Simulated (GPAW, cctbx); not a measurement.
# CrO₂: does the functional change the density? PBE, LDA, RPBE and r²SCAN

CrO₂ (space group P4₂/mnm, No. 136), with a = 4.476 Å and c = 2.944 Å. The same cell was run with PBE, LDA, RPBE and r²SCAN in GPAW, and the bars show how far three structure factors of the conventional cell lie from those by PBE. The cell and the atoms were relaxed with PBE first. The run is spin-polarised and started ferromagnetic. Core electrons are frozen as in free atoms, for r²SCAN as in those by PBE.

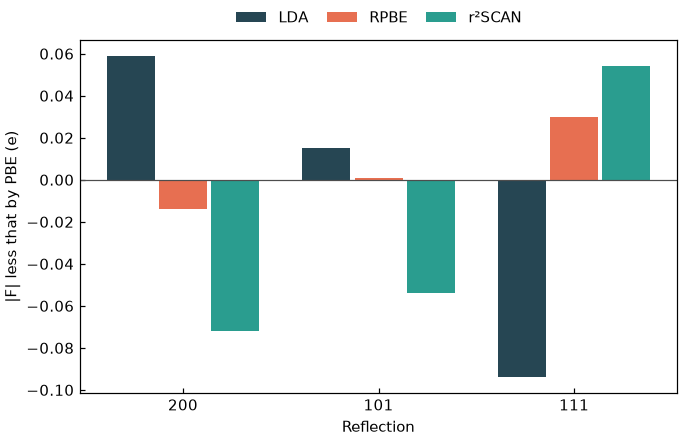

| functional | F(200) (e) | F(101) (e) | F(111) (e) |
| --- | --- | --- | --- |
| PBE | 17.346 | 27.816 | 18.759 |
| LDA | 17.405 | 27.831 | 18.665 |
| RPBE | 17.332 | 27.817 | 18.789 |
| r²SCAN | 17.274 | 27.762 | 18.813 |

The largest difference is −0.094 e, by LDA on 111. For comparison, bonding itself changes |F| of 111 by 0.744 e with PBE, so the choice of functional is a small correction to it.

Unless a measurement is named, the values are calculated.

Wall times of the underlying runs (CrO2), on shared hosts:

| program | run | level | atoms | k-mesh | cutoff | hardware | runs | wall time |
| --- | --- | --- | --- | --- | --- | --- | --- | --- |
| GPAW | SCF and density | PBE, spin-polarised | 6 | 6×4×4 | 550 eV | 4 MPI ranks of Arm Neoverse V2 | 1 | 20 s |
| cctbx | structure factors | – | – | – | – | 1 thread of Arm Neoverse V2 | 4 | 0.25 to 0.28 s each |
| GPAW | SCF and density | LDA, spin-polarised | 6 | 6×4×4 | 550 eV | 4 MPI ranks of Arm Neoverse V2 | 1 | 23 s |
| GPAW | SCF and density | RPBE, spin-polarised | 6 | 6×4×4 | 550 eV | 4 MPI ranks of Arm Neoverse V2 | 1 | 22 s |
| GPAW | SCF and density | r2SCAN, spin-polarised | 6 | 6×4×4 | 550 eV | 4 MPI ranks of Arm Neoverse V2 | 1 | 50 s |

Each time is that of one step. Some steps read the files of earlier runs, which need not all be listed here.
